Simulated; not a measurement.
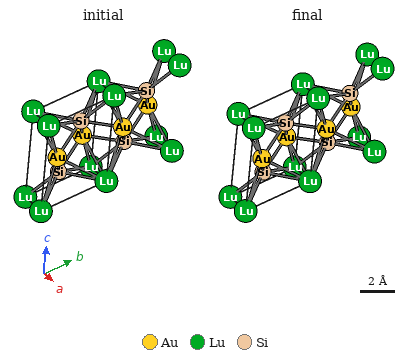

The structure of solid LuSi$_{2}$Au$_{2}$ (a generated structure, set up in I4/mmm) before (left) and after (right) a relaxation, at one scale.

A ball-and-stick model of the cell of the calculation, repeated 1 × 2 × 1 with one cell outlined, seen slightly off an axis.

Computed with DFT, PAW plane waves, r2SCAN.

Input
```yaml
crystal:
  lattice:
    - [0.0, 4.304886, 0.0]
    - [4.304886, 0.0, 0.0]
    - [2.152443, 2.152443, -5.178936]
  atoms:
    - { symbol: Au, position: [0.75, 0.25, 0.5] }
    - { symbol: Au, position: [0.25, 0.75, 0.5] }
    - { symbol: Lu, position: [0.0, 0.0, 0.0] }
    - { symbol: Si, position: [0.3881, 0.3881, 0.2238] }
    - { symbol: Si, position: [0.6119, 0.6119, 0.7762] }
  symmetry: { tolerance: 0.0003 }
kpoints:
  mp_grid: { grid: [5, 5, 5], shift: [0, 0, 0] }
magnetization:
  spin_polarized: false
scf:
  occupations: { method: fermi_dirac }
hamiltonian:
  pseudopotentials: { kind: paw }
  xc: r2scan
basis:
  ecutwfc: 500
output:
  forces: true
  stress: true
  eigenvalues: true
relax:
  max_steps: 40
  cell: {}
```

Command:
```bash
dft run input.yaml --threads 1 --pin off --max-ram 2560MiB --backend cpu --events-out ev --progress --plain --runs-dir out
```

**Summarise the run.**

The largest moves relative to the cell, 0.006 Å, are those of Si4 and Si5. Si5 goes along [1 1 −2]. Au and Lu stay in place. The drawn cell changes as follows: a = b 4.305 → 4.234 Å (−1.6 %), c 6.007 → 5.849 Å (−2.6 %), α 69.0° → 68.8°, β 69.0° → 68.8°; the volume changes by −6.1 %. Near-neighbour distances that change, for instance: Au1–Lu3 3.367 → 3.285 Å, Lu3–Si4 3.257 → 3.201 Å, Au1–Si4 2.584 → 2.528 Å, Si4–Si5 2.318 → 2.262 Å. The space group stays I4/mmm (No. 139). Over 4 accepted moves (5 points after the start) the energy falls by 0.149 eV per cell of the calculation. Largest force component: 0.058 eV/Å at the start, 0.0074 eV/Å at the end. Pressure: −7.31 GPa at the start and −0.01 GPa at the end. At 1 point the geometry stayed and the basis and grid were re-selected for the new cell (energy shift of 1.3 meV per cell of the calculation at most each time).

Timing: the run behind this (5 atoms in its input) took 38 s of wall time on one thread of Intel Xeon 6975P-C (Granite Rapids). The host was shared, and the program was a development build.
